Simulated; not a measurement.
**[PH2]− (phosphanide): levels of theory compared**

We compute a comparison of 3 runs (B2PLYP/3-21G, wB97M-V/6-31G*, UMP2/3-21G) of [PH2]− (phosphanide). 

The calculation is run with an electronic-structure code.

2 further runs of the same task are left out: 2 that didn't finish.

**1. The system as given**

[PH2]−: 3 atoms, total charge -1, spin state singlet. As SMILES, `[PH2-]`. The H2–P1 distance was set to 1.681 Å, away from the relaxed value.

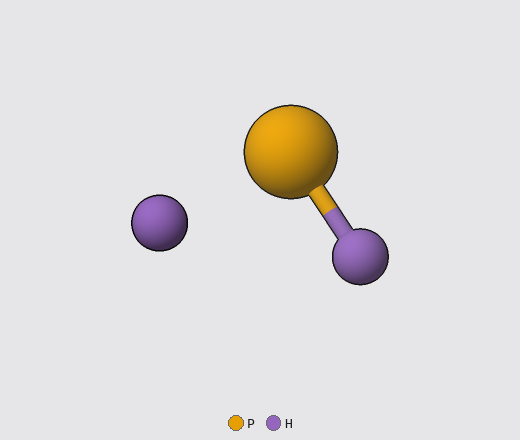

The structure, seen from a chosen angle (phosphorus amber, hydrogen purple).

**2. The energy at B2PLYP/3-21G (run 1)**

File job.yaml:

```yaml
crystal:
  periodic: [false, false, false]
  atoms:
    - {symbol: P, position_ang: [0.597238, -0.614483, 0.265027]}
    - {symbol: H, position_ang: [0.105590, 0.990220, 0.165130]}
    - {symbol: H, position_ang: [-0.506182, -1.017553, -0.390203]}
basis:
  gaussian:
    orbitals: 3-21G.json
total_charge: -1
accuracy: high
hamiltonian:
  xc: {name: B2PLYP}
correlation:
  frozen_orbitals: {H: 0, P: 5}
```

The basis set 3-21G is read from a file made from the Basis Set Exchange's data (not shown).

Run with:

```sh
$ dft run job.yaml --threads 1 --pin off --max-ram 2610MiB --events-out events.jsonl --progress --plain --runs-dir runs
```

Standard output:

```text
Warning: RAYON_NUM_THREADS=1 ignored (pool sized by the plan → 1); use --threads N
Functional definition: B2PLYP
  name "B2PLYP"
  parameter a = 0.53
  parameter c = 0.27
  exchange = (1 - a)*b88_x + a*exact_x
  correlation = (1 - c)*lyp_c + c*(mp2_os + mp2_ss)
322 factors; integrals over basis functions are off by at most 2.2e-9 eV
mean field evaluation 1: about -9267.1772 eV, gradient 6.7e0 eV
mean field evaluation 2: about -9267.1742 eV, gradient 6.7e0 eV
mean field evaluation 4: about -9267.3805 eV, gradient 2.9e-1 eV
mean field evaluation 8: about -9267.3806 eV, gradient 2.7e-3 eV
mean field evaluation 16: about -9267.3806 eV, gradient 5.9e-8 eV
mean field -9267.38059410 eV, -340.5699551771 hartree, gradient 5.9e-8 eV, S^2 0.000000; 0 other end points of the search recorded, 0 dependent functions left out
5 core orbitals not correlated: weight in the atoms' cores, before any rotation towards them, 1.000 or more for the frozen orbitals, at most 0.000 for the correlated occupied ones
reference -9267.38061011 eV, -340.5699557652 hartree; 4, 4 occupied and 8, 8 virtual orbitals, 322 factors
second order -2.01549766 eV of doubles, -0.00000000 eV of singles
Total energy: -9267.92479447 eV, -340.5899541719 hartree
```

Run time: 0.73 s. Hardware: 1 thread of Arm Neoverse V1, shared host.

**3. The energy at wB97M-V/6-31G(d) (spherical functions) (run 2)**

job.yaml: that of step 2 with these lines changed.

```diff
@@ -8,8 +8,6 @@
   gaussian:
-    orbitals: 3-21G.json
+    orbitals: 6-31G_st_-spherical.json
 total_charge: -1
+hamiltonian:
+  xc: {name: wB97M-V}
 accuracy: high
-hamiltonian:
-  xc: {name: B2PLYP}
-correlation:
-  frozen_orbitals: {H: 0, P: 5}
```

The basis set 6-31G* is read from a file made from the Basis Set Exchange's data (not shown).

Run with:

```sh
$ dft run job.yaml --threads 1 --pin off --max-ram 2610MiB --events-out events.jsonl --progress --plain --runs-dir runs
```

Standard output:

```text
Warning: RAYON_NUM_THREADS=1 ignored (pool sized by the plan → 1); use --threads N
Functional definition: wB97M-V
  name "wB97M-V"
  parameter omega = 0.3/bohr
  parameter cx = 0.15
  parameter cx01 = 1.007
  parameter cx10 = 0.259
  parameter css00 = 0.443
  parameter css04 = -1.437
  parameter css10 = -4.535
  parameter css20 = -3.390
  parameter css43 = 4.278
  parameter cos00 = 1.000
  parameter cos10 = 1.358
  parameter cos20 = 2.924
  parameter cos21 = -8.812
  parameter cos60 = -1.390
  parameter cos61 = 9.142
  parameter b = 6.0
  parameter c = 0.01
  gx(w, u) = 1 - cx + cx01*u + cx10*w
  gss(w, u) = css00 + css04*u^4 + css10*w + css20*w^2 + css43*w^4*u^3
  gos(w, u) = cos00 + cos10*w + (cos20 + cos21*u)*w^2 + (cos60 + cos61*u)*w^6
  exchange = spin_sum(e_x_unif_sr(omega)*gx(b97_w, b97_u_x)) + cx*exact_x_sr(omega) + exact_x_lr(omega)
  correlation = spin_sum(e_c_pw_mod_same_spin*gss(b97_w, b97_u_same))
      + integral(e_c_pw_mod_opposite_spin*gos(b97_w_opposite, b97_u_opposite)) + vv10(b, c)
382 factors; integrals over basis functions are off by at most 3.4e-9 eV
150 factors; integrals over basis functions are off by at most 2.0e-9 eV
mean field evaluation 1: about -9318.3584 eV, gradient 8.2e0 eV
mean field evaluation 2: about -9318.6487 eV, gradient 2.5e0 eV
mean field evaluation 4: about -9318.6711 eV, gradient 1.6e-1 eV
mean field evaluation 8: about -9318.6639 eV, gradient 1.4e-3 eV
mean field evaluation 16: about -9318.6639 eV, gradient 2.0e-7 eV
mean field -9318.66392413 eV, -342.4545827945 hartree, gradient 2.3e-8 eV, S^2 0.000000; 0 other end points of the search recorded, 0 dependent functions left out
reference -9318.66392669 eV, -342.4545828886 hartree; 9, 9 occupied and 13, 13 virtual orbitals, 382 factors
Total energy: -9318.66392669 eV, -342.4545828886 hartree
```

Run time: 6.9 s. Hardware: 1 thread of Arm Neoverse V1, shared host; peak memory 0.18 GiB.

**4. The energy at UMP2/3-21G (run 3)**

File in.yaml:

```yaml
crystal:
  periodic: [false, false, false]
  atoms:
    - {symbol: P, position_ang: [0.597238, -0.614483, 0.265027]}
    - {symbol: H, position_ang: [0.105590, 0.990220, 0.165130]}
    - {symbol: H, position_ang: [-0.506182, -1.017553, -0.390203]}
basis:
  gaussian:
    orbitals: 3-21G.json
total_charge: -1
magnetization:
  spin_polarized: true
  initial_magnetization: 0
correlation:
  method: mp2
  frozen_orbitals: {H: 0, P: 5}
accuracy: high
```

The basis set 3-21G is read from a file made from the Basis Set Exchange's data (not shown).

Run with:

```sh
$ dft run in.yaml --threads 1 --pin off --max-ram 2610MiB --events-out events.jsonl --progress --plain --runs-dir runs
```

Standard output:

```text
Warning: RAYON_NUM_THREADS=1 ignored (pool sized by the plan → 1); use --threads N
Functional definition: HF
  name "HF"
  exchange = exact_x
  correlation = 0
322 factors; integrals over basis functions are off by at most 2.2e-9 eV
mean field evaluation 1: about -9254.0397 eV, gradient 6.5e0 eV
mean field evaluation 2: about -9254.0413 eV, gradient 6.5e0 eV
mean field evaluation 4: about -9254.4730 eV, gradient 2.7e-1 eV
mean field evaluation 8: about -9254.4736 eV, gradient 2.4e-6 eV
mean field -9254.47364346 eV, -340.0956334894 hartree, gradient 2.9e-8 eV, S^2 0.000000; 0 other end points of the search recorded, 0 dependent functions left out
5 core orbitals not correlated: weight in the atoms' cores, before any rotation towards them, 1.000 or more for the frozen orbitals, at most 0.000 for the correlated occupied ones
reference -9254.47364346 eV, -340.0956334894 hartree; 4, 4 occupied and 8, 8 virtual orbitals, 322 factors
second order -1.58024634 eV of doubles, -0.00000000 eV of singles
Total energy: -9256.05388979 eV, -340.1537064713 hartree
```

Run time: 0.1 s. Hardware: 1 thread of Arm Neoverse V1, shared host.

**5. The series**

| run | level | frozen core orbitals | energy (Eh) | wall time |
| --- | --- | --- | --- | --- |
| 1 | B2PLYP/3-21G | 5 | -340.589954 | 0.73 s |
| 2 | wB97M-V/6-31G* (spherical functions) | – | -342.454583 | 6.9 s |
| 3 | UMP2/3-21G | 5 | -340.153706 | 0.1 s |

**6. Results**

| quantity | value |
| --- | --- |
| run 3: total energy | -340.15371 Eh |
| run 3: correlation energy (5 core orbitals frozen) | -58.1 mEh |

In words: Totals of different functionals can't be ranked against each other. All runs together took 7.8 s, the longest 6.9 s.
